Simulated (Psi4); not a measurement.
# ZnBrCl: single-point calculation

System: ZnBrCl.
Method: PBE/def2-TZVPP, RKS, dispersion D4 (Psi4 1.11).

The geometry was optimised with PBE0/def2-TZVP.

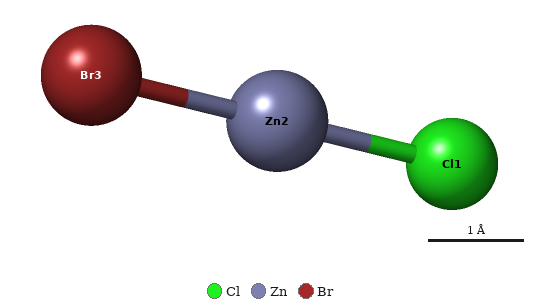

**Figure 1.** The structure (ball-and-stick view, seen at an oblique angle; atoms are numbered from 1 in the order of the input). Sticks mark near contacts. Bond lengths as drawn: Br–Zn 2.22 Å and Cl–Zn 2.09 Å.

Key numbers

```tsv
quantity	value
outcome	converged
total energy	−4813.040802 hartree
dispersion energy	−0.002541 hartree
basis functions	154
HOMO	−7.46 eV
LUMO	−2.62 eV
dipole moment	0.31 D
hardware	2 threads of Intel Xeon @ 2.50GHz (Skylake/Cascade Lake), 189 GiB of memory available, shared host
wall time	43 s (CPU time 67 s)
peak memory	0.85 GiB
```

The input (job.inp)
```
memory 3.3 GB

molecule {
  0 1
  Cl     1.281630     2.173965     0.958575
  Zn     0.623500     0.276841     0.387445
  Br    -0.077669    -1.739702    -0.220532
  units angstrom
  symmetry c1
}

set {
  scf_type             df
  dft_radial_points    99
  dft_spherical_points 590
}

E = energy('pbe-d4/def2-TZVPP')
```

Launch command:
```bash
psi4 job.inp job.out -n 2
```

What the program printed
```
Psi4 1.11 release

   => Loading Basis Set <=

    Name: DEF2-TZVPP
    Role: ORBITAL
    Keyword: BASIS

   => PBE-D4(BJ,EEQ)ATM: Empirical Dispersion <=

        a1 =       0.385750
        a2 =       4.806885
       alp =      16.000000
        s6 =       1.000000
        s8 =       0.959481
        s9 =       1.000000
        ga =       3.000000
        gc =       2.000000
        wf =       6.000000

         ---------------------------------------------------------
                                   SCF
                              RKS Reference
                        2 Threads,   3147 MiB Core
         ---------------------------------------------------------

  ==> Geometry <==

    Molecular point group: c1
    Full point group: Cs

    Geometry (in Angstrom), charge = 0, multiplicity = 1:

       Center              X                  Y                   Z               Mass
    ------------   -----------------  -----------------  -----------------  -----------------
         CL           1.088129860964     2.429812796205    -0.000000000000    34.968852682000
         ZN           0.235403022808     0.524226013960    -0.000000000000    63.929142010000
         BR          -0.672844457910    -1.501312478320     0.000000000000    78.918337600000

  Running in c1 symmetry.

  Rotational constants: A = 664248.06178  B =      0.03493  C =      0.03493 [cm^-1]
  Rotational constants: A = 19913655916.41400  B =   1047.25275  C =   1047.25270 [MHz]
  Nuclear repulsion =  452.672148806019322

  Charge       = 0
  Multiplicity = 1
  Electrons    = 82
  Nalpha       = 41
  Nbeta        = 41

  ==> Algorithm <==

  SCF Algorithm Type is DF.
  DIIS enabled.
  MOM disabled.
  Fractional occupation disabled.
  Guess Type is SAD.
  Energy threshold   = 1.00e-06
  Density threshold  = 1.00e-06
  Integral threshold = 1.00e-12

  ==> Primary Basis <==

  Basis Set: DEF2-TZVPP
    Blend: DEF2-TZVPP
    Number of shells: 48
    Number of basis functions: 154
    Number of Cartesian functions: 183
    Spherical Harmonics?: true
    Max angular momentum: 4

  ==> DFT Potential <==

   => LibXC <=

    Version 7.1.2

   => Composite Functional: PBE-D4BJEEQATM <=

    PBE GGA Exchange-Correlation Functional

    Deriv               =              1
    GGA                 =           TRUE
    Meta                =          FALSE

    Exchange Hybrid     =          FALSE
    MP2 Hybrid          =          FALSE

   => Exchange Functionals <=

    1.0000     XC_GGA_X_PBE

   => Correlation Functionals <=

    1.0000     XC_GGA_C_PBE

   => LibXC Density Thresholds  <==

    XC_GGA_C_PBE:  1.00E-12
    XC_GGA_X_PBE:  1.00E-15

   => Molecular Quadrature <=

    Radial Scheme          =       TREUTLER
    Pruning Scheme         =           NONE
    Nuclear Scheme         =       TREUTLER

    Blocking Scheme        =         OCTREE
    BS radius alpha        =              1
    Pruning alpha          =              1
    Radial Points          =             99
    Spherical Points       =            590
    Total Points           =         164798
    Total Blocks           =           1374
    Max Points             =            256
    Max Functions          =            135
    Weights Tolerance      =       1.00E-15

   => Loading Basis Set <=

    Name: (DEF2-TZVPP AUX)
    Role: JKFIT
    Keyword: DF_BASIS_SCF

  ==> Integral Setup <==

  DFHelper Memory: AOs need 0.116 GiB; user supplied 1.883 GiB.
  SCF_SUBTYPE=INCORE selected. In-core MEM_DF algorithm will be used.
  Using in-core AOs.

  ==> MemDFJK: Density-Fitted J/K Matrices <==

    J tasked:                   Yes
    K tasked:                    No
    wK tasked:                   No
    Memory [MiB]:              1928
    Algorithm:                 Core
    Schwarz Cutoff:           1E-12
    Mask sparsity (%):       9.2849
    Fitting Condition:        1E-10

   => Auxiliary Basis Set <=

  Basis Set: (DEF2-TZVPP AUX)
    Blend: DEF2-UNIVERSAL-JKFIT
    Number of shells: 156
    Number of basis functions: 658
    Number of Cartesian functions: 903
    Spherical Harmonics?: true
    Max angular momentum: 6

  Cached 100.0% of DFT collocation blocks in 0.422 [GiB].

  Minimum eigenvalue in the overlap matrix is 7.5907050249E-03.
  Reciprocal condition number of the overlap matrix is 1.9261342845E-03.
    Using symmetric orthogonalization.

  ==> Pre-Iterations <==

  SCF Guess: Superposition of Atomic Densities via on-the-fly atomic UHF (no occupation information).

   -------------------------
    Irrep   Nso     Nmo
   -------------------------
     A        154     154
   -------------------------
    Total     154     154
   -------------------------

  ==> Iterations <==

                           Total Energy        Delta E     RMS |[F,P]|

   @DF-RKS iter SAD: -4809.15832626619431   -4.80916e+03   0.00000e+00
   @DF-RKS iter   1: -4809.53418757474719   -3.75861e-01   3.04828e-02 DIIS/ADIIS
   @DF-RKS iter   2: -4758.81286199563874    5.07213e+01   6.59638e-02 DIIS/ADIIS
   @DF-RKS iter   3: -4812.58616228153005   -5.37733e+01   1.00411e-02 DIIS/ADIIS
   @DF-RKS iter   4: -4812.57237170389817    1.37906e-02   6.91589e-03 DIIS/ADIIS
   @DF-RKS iter   5: -4813.03104802816597   -4.58676e-01   1.05901e-03 DIIS/ADIIS
   @DF-RKS iter   6: -4813.04023391836563   -9.18589e-03   2.81785e-04 DIIS/ADIIS
   @DF-RKS iter   7: -4813.04070470300576   -4.70785e-04   8.35069e-05 DIIS
   @DF-RKS iter   8: -4813.04079641547196   -9.17125e-05   2.03337e-05 DIIS
   @DF-RKS iter   9: -4813.04080119913579   -4.78366e-06   8.44718e-06 DIIS
   @DF-RKS iter  10: -4813.04080151482958   -3.15694e-07   1.19783e-06 DIIS
   @DF-RKS iter  11: -4813.04080153191353   -1.70839e-08   3.74721e-07 DIIS
  Energy and wave function converged.

  ==> Post-Iterations <==

   Electrons on quadrature grid:
      Ntotal   =   81.9999984450 ; deviation = -1.555e-06

    Orbital Energies [Eh]
    ---------------------

    Doubly Occupied:

       1A   -481.018176     2A   -345.770817     3A   -100.657452
       4A    -61.823160     5A    -55.736370     6A    -55.734014
       7A    -55.734014     8A    -41.724813     9A    -36.792472
      10A    -36.792472    11A    -36.790498    12A     -9.171601
      13A     -8.418188    14A     -6.991900    15A     -6.986241
      16A     -6.986241    17A     -6.292577    18A     -6.285417
      19A     -6.285417    20A     -4.689536    21A     -3.122848
      22A     -3.122848    23A     -3.120567    24A     -2.495097
      25A     -2.493068    26A     -2.493068    27A     -2.487747
      28A     -2.487746    29A     -0.744023    30A     -0.710944
      31A     -0.492200    32A     -0.485433    33A     -0.485433
      34A     -0.480578    35A     -0.480578    36A     -0.359914
      37A     -0.329905    38A     -0.294738    39A     -0.294738
      40A     -0.274149    41A     -0.274149

    Virtual:

      42A     -0.096251    43A     -0.044329    44A     -0.044328
      45A      0.047010    46A      0.059126    47A      0.124509
      48A      0.124509    49A      0.160781    50A      0.165743
      51A      0.165743    52A      0.199204    53A      0.199204
      54A      0.202099    55A      0.249103    56A      0.249103
      57A      0.290788    58A      0.290788    59A      0.304802
      60A      0.347859    61A      0.347859    62A      0.403726
      63A      0.403726    64A      0.409078    65A      0.428804
      66A      0.428804    67A      0.551844    68A      0.576290
      69A      0.637043    70A      0.637043    71A      0.838507
      72A      0.967656    73A      1.043413    74A      1.043413
      75A      1.085462    76A      1.085462    77A      1.138804
      78A      1.277040    79A      1.277040    80A      1.369855
      81A      1.369855    82A      1.440803    83A      1.440803
      84A      1.445844    85A      1.445844    86A      1.473514
      87A      1.540182    88A      1.540182    89A      1.555953
      90A      1.558168    91A      1.558168    92A      1.648525
      93A      1.648526    94A      1.707574    95A      1.808659
      96A      1.808659    97A      1.848212    98A      1.992194
      99A      1.992194   100A      2.000647   101A      2.000647
     102A      2.117652   103A      2.117653   104A      2.141099
     105A      2.152506   106A      2.152506   107A      2.180598
     108A      2.180598   109A      2.368680   110A      2.762047
     111A      3.700109   112A      3.700109   113A      3.705303
     114A      3.705303   115A      3.744500   116A      3.772380
     117A      3.772381   118A      3.877170   119A      3.877171
     120A      3.965392   121A      3.965392   122A      4.049990
     123A      4.189025   124A      4.578661   125A      4.578662
     126A      4.708654   127A      4.708654   128A      5.316761
     129A      7.233992   130A      7.881736   131A      7.881748
     132A      7.972949   133A      7.972949   134A      8.048479
     135A     10.518725   136A     10.518725   137A     10.758956
     138A     13.959931   139A     13.959976   140A     13.961666
     141A     13.961666   142A     13.962176   143A     13.962198
     144A     13.964013   145A     13.964013   146A     13.974302
     147A     14.701662   148A     14.701662   149A     14.706043
     150A     14.706044   151A     14.728916   152A     14.728916
     153A     14.838131   154A     24.575809

    Final Occupation by Irrep:
              A
    DOCC [    41 ]
    NA   [    41 ]
    NB   [    41 ]

  @DF-RKS Final Energy: -4813.04080153191353

   => Energetics <=

    Nuclear Repulsion Energy =            452.6721488060193224
    One-Electron Energy =               -7602.0811872362182839
    Two-Electron Energy =                2526.2450676585126530
    DFT Exchange-Correlation Energy =    -189.8742899199570502
    Empirical Dispersion Energy =          -0.0025408402710555
    VV10 Nonlocal Energy =                  0.0000000000000000
    Total Energy =                      -4813.0408015319135302

Computation Completed

Properties will be evaluated at   0.000000,   0.000000,   0.000000 [a0]

Properties computed using the SCF density matrix

 Multipole Moments:

 ------------------------------------------------------------------------------------
     Multipole            Electronic (a.u.)      Nuclear  (a.u.)        Total (a.u.)
 ------------------------------------------------------------------------------------

 L = 1.  Multiply by 2.5417464519 to convert [e a0] to [Debye]
 Dipole X            :         -3.8490547            3.7997522           -0.0493025
 Dipole Y            :         -8.5924730            8.4804506           -0.1120224
 Dipole Z            :          0.0000000           -0.0000000            0.0000000
 Magnitude           :                                                    0.1223918

 ------------------------------------------------------------------------------------

	total time  =         39 seconds =       0.65 minutes

    Psi4 run time: 0:00:39.77
```

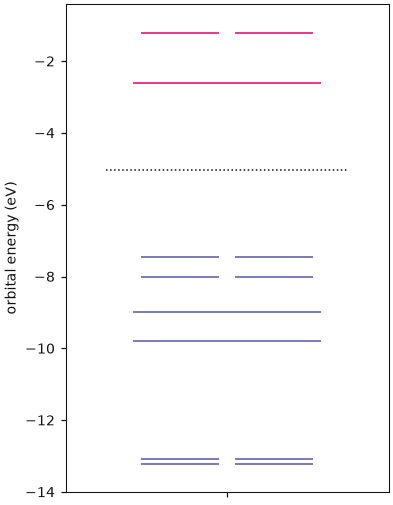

**Figure 2.** Orbital energies near the frontier; the dotted line parts filled from empty levels, and levels within 0.02 eV of each other stand side by side. Highest filled −7.46 eV, lowest empty −2.62 eV, 4.84 eV apart.
